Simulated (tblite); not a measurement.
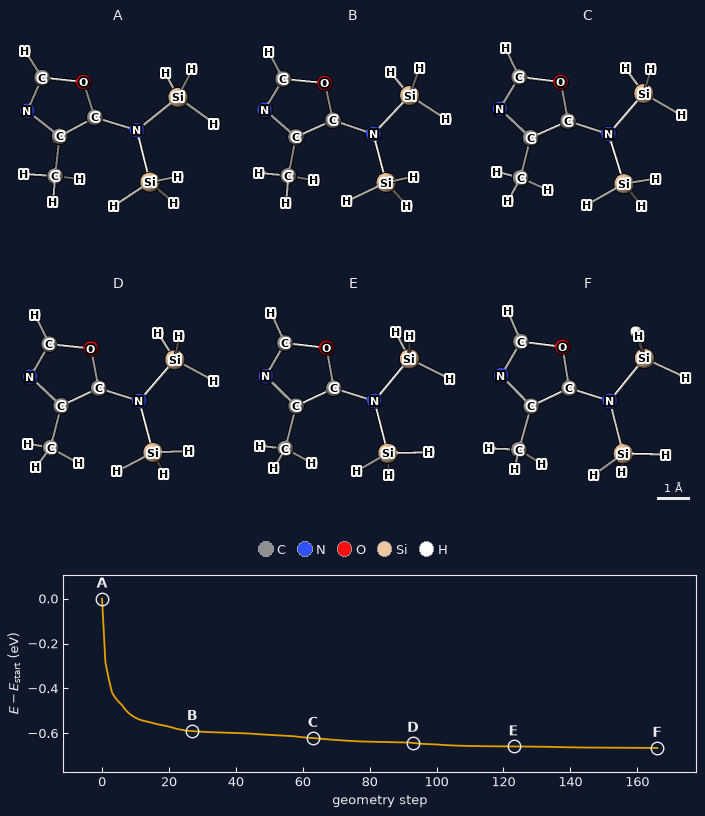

Frames of a relaxation of C4H10N2OSi2, marked on the history of the run. The picture is a ball-and-stick view, seen at a tilt.

Method: GFN2-xTB geometry optimisation, gas phase in tblite 0.8.0. 

> Describe the path.

The energy falls by 0.665 eV in 166 geometry steps. An H atom moves most after the best rigid fit: 1.34 Å. Largest moves by element: H 1.34 Å, C 0.67 Å, Si 0.65 Å, O 0.63 Å, N 0.25 Å. Some distances before and after: O–Si 3.320 → 2.649 Å, C–N 1.362 → 1.285 Å, N–Si 1.801 → 1.744 Å, C–N 1.416 → 1.366 Å. Among the angles between lasting bonds that change: C–N–Si 122.8° → 111.6°, Si–N–Si 118.7° → 126.5°, N–C–O 106.7° → 113.5°. Among other motions, torsion angles change about N–Si by about 45°, C–N by about 40°. From step 0 to 27: an H atom moves most (0.35 Å), energy −0.591 eV. From step 27 to 63: H atoms move most (0.46 Å), energy −0.030 eV. From step 63 to 93: an H atom moves most (0.34 Å), energy −0.022 eV. From step 93 to 123: an H atom moves most (0.41 Å), energy −0.016 eV. From step 123 to 166: an H atom moves most (0.41 Å), energy −0.007 eV.

Run time: the GFN2-xTB geometry optimisation behind this (19 atoms in its input) took 2.6 s of wall time on one thread of Arm Neoverse N1, with a peak memory of 0.18 GiB. The host was shared with other jobs, which can slow a run.
